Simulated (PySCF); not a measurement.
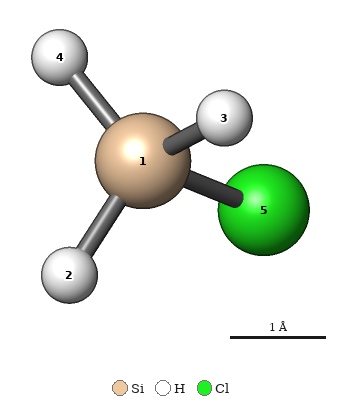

Figure 1. The starting structure (ball-and-stick view, seen at a tilt; atoms are numbered from 1 in the order of the input). Bond lengths as drawn: Cl–Si 2.08 Å and H–Si 1.48 Å.

**Geometry relaxation, with input and output: SiH3Cl**

System: SiH3Cl.
Method: RKS PBE0-D4/def2-TZVP, density fitting (PySCF 2.14.0).

Input file:
```python
import json, numpy as np
from pyscf import gto, scf, dft, mp, cc
EV, BOHR = 27.211386245988, 0.529177210903
mol = gto.M(atom="""
Si -0.536005 -0.625474 0.480953
H 0.227427 -1.592172 -0.335148
H -1.157719 -1.282926 1.650908
H -1.540012 0.098945 -0.325065
Cl 0.806386 0.773373 1.225291
""", basis="def2-tzvp", charge=0, spin=0, max_memory=8670, verbose=0)
def mean_field(mol, dm=None):
    mf = dft.RKS(mol, xc="pbe0").density_fit()
    mf.conv_tol = 1e-9; mf.grids.level = 4
    mf.kernel(dm0=dm)
    if not mf.converged: mf = mf.newton().run(mf.mo_coeff, mf.mo_occ)
    assert mf.converged
    return mf
def d4(mol):
    from pyscf.dispersion.dftd4 import DFTD4Dispersion
    real = gto.M(atom=[(mol.atom_pure_symbol(i), mol.atom_coord(i)) for i in range(5)], unit='B', charge=mol.charge, spin=None, basis='def2-svp', verbose=0)
    r = DFTD4Dispersion(real, xc="pbe0", atm=True).get_dispersion(grad=True); return r["energy"], r["gradient"]
def energy_and_gradient(mol, dm=None):
    mf = mean_field(mol, dm); e, g = d4(mol)
    return mf, (mf.e_tot + e) * EV, (mf.nuc_grad_method().kernel()[:5] + g) * EV / BOHR
out = {}
# rational-function steps on a BFGS-updated Hessian; the first Hessian (eV/A^2) comes from GFN2-xTB
H = np.load("h0.npy"); x = mol.atom_coords(unit="A").ravel(); dm = old = None; trust = 0.2; steps = []
for it in range(90):
    mol.set_geom_(x.reshape(-1, 3), unit="A"); mf, e, g = energy_and_gradient(mol, dm); g = g.ravel(); dm = mf.make_rdm1()
    print(f"relax step {it + 1}: E = {e:.6f} eV, largest force component {abs(g).max():.4f} eV/A", flush=True); steps.append([e, x.reshape(-1, 3).tolist(), (-g).reshape(-1, 3).tolist()])
    if abs(g).max() < 0.008: out['converged'] = True; break
    if old is not None:
        s, z = x - old[0], g - old[1]
        if s @ z > 1e-8: H = H + np.outer(z, z) / (s @ z) - np.outer(H @ s, H @ s) / (s @ H @ s)
        trust = max(0.03, trust / 2) if e > old[2] + 1e-4 else min(0.35, trust * 1.3)
    w, V = np.linalg.eigh(H); w = np.maximum(abs(w), 0.08); f = V.T @ g; M = np.diag(np.append(w, 0.0)); M[-1, :-1] = M[:-1, -1] = f
    dx = V @ (-f / (w - np.linalg.eigvalsh(M)[0])); big = np.linalg.norm(dx.reshape(-1, 3), axis=1).max(); dx *= min(1, trust / big)
    old = (x, g, e); x = x + dx
out.update(energy=e, forces=steps[-1][2], positions=steps[-1][1], steps=steps)
out['s2'] = mf.spin_square()[0]; out['nelec'] = mol.nelec
print(f"Total energy {out['energy']:.6f} eV, <S^2> {out['s2']:.4f}")
json.dump(out, open("out.json", "w"), default=float)
```

Run on 4 threads of Intel Xeon @ 2.50GHz, 180 GiB of memory available, shared host.

Run as:
```bash
OMP_NUM_THREADS=4 python run.py
```

Log:
```
relax step 1: E = -20443.390010 eV, largest force component 0.3576 eV/A
relax step 2: E = -20443.394548 eV, largest force component 0.2590 eV/A
relax step 3: E = -20443.397687 eV, largest force component 0.0240 eV/A
relax step 4: E = -20443.397723 eV, largest force component 0.0068 eV/A
```

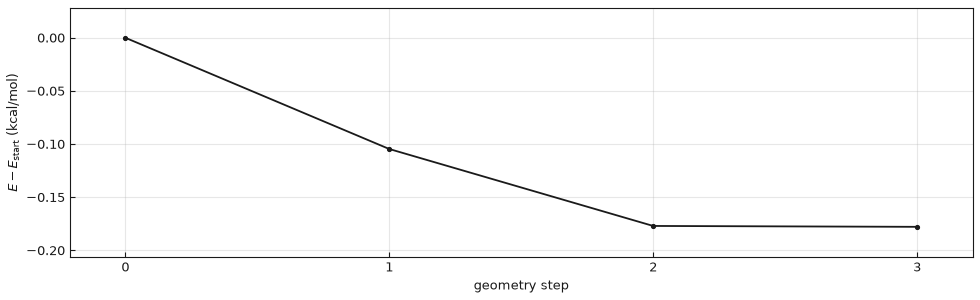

Figure 2. Progress of the relaxation, step by step (the first geometry is step 0 here and step 1 in the log).

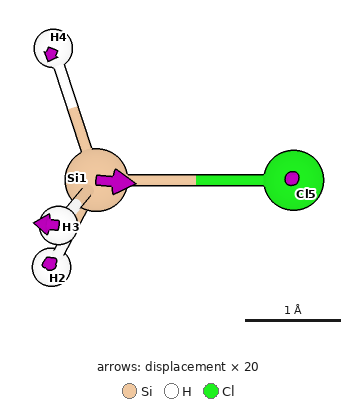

Figure 3. The starting structure with the displacements as pink arrows, magnified 20 times (ball-and-stick view, seen at a tilt). The two geometries are laid on each other by the best rigid fit. The atom that moves furthest after the best rigid fit is Si1 (0.022 Å). Largest moves by element: Si 0.022 Å, H 0.014 Å, Cl 0.007 Å. Among the contacts that change: Si1–Cl5 2.077 → 2.053 Å. After 3 geometry steps the energy has fallen by 0.18 kcal/mol. The largest force component goes from 0.36 to 0.0068 eV/Å. (Atoms are counted from 1 in the order of the input.)

```
Total energy -20443.397723 eV, <S^2> 0.0000
```

Trajectory as extended XYZ (Å, eV, eV/Å), 4 frames, from step=1 to step=4:
```
5
Properties=species:S:1:pos:R:3:forces:R:3 step=1 energy=-20443.39001
Si   -0.5360   -0.6255    0.4810    0.3515   0.3576   0.2924
H     0.2274   -1.5922   -0.3351   -0.0303  -0.0464  -0.0492
H    -1.1577   -1.2829    1.6509   -0.0604  -0.0615  -0.0410
H    -1.5400    0.0989   -0.3251   -0.0497  -0.0299  -0.0513
Cl    0.8064    0.7734    1.2253   -0.2112  -0.2198  -0.1508
5
Properties=species:S:1:pos:R:3:forces:R:3 step=2 energy=-20443.39455
Si   -0.5160   -0.6047    0.4999   -0.2508  -0.2590  -0.1630
H     0.2161   -1.5885   -0.3326    0.0166   0.0215   0.0188
H    -1.1687   -1.2938    1.6381    0.0270   0.0274   0.0145
H    -1.5366    0.0872   -0.3227    0.0220   0.0171   0.0190
Cl    0.8042    0.7719    1.2139    0.1851   0.1930   0.1107
5
Properties=species:S:1:pos:R:3:forces:R:3 step=3 energy=-20443.39769
Si   -0.5238   -0.6126    0.4952    0.0181   0.0200  -0.0056
H     0.2169   -1.5923   -0.3323    0.0013   0.0018   0.0034
H    -1.1639   -1.2890    1.6461    0.0014   0.0013   0.0074
H    -1.5407    0.0875   -0.3226    0.0022   0.0010   0.0036
Cl    0.8096    0.7784    1.2101   -0.0230  -0.0240  -0.0087
5
Properties=species:S:1:pos:R:3:forces:R:3 step=4 energy=-20443.39772
Si   -0.5241   -0.6126    0.4940    0.0005   0.0004   0.0068
H     0.2186   -1.5911   -0.3326   -0.0009  -0.0018  -0.0023
H    -1.1642   -1.2891    1.6452   -0.0017  -0.0017  -0.0027
H    -1.5400    0.0892   -0.3231   -0.0019  -0.0009  -0.0023
Cl    0.8065    0.7760    1.2134    0.0038   0.0041   0.0006
```

Key numbers:

- outcome: converged
- total energy: −20443.3977 eV
- largest force (length of the vector) at the end: 0.007 eV/Å
- wall time: 32 s (CPU time 90 s)
- peak memory: 0.9 GiB
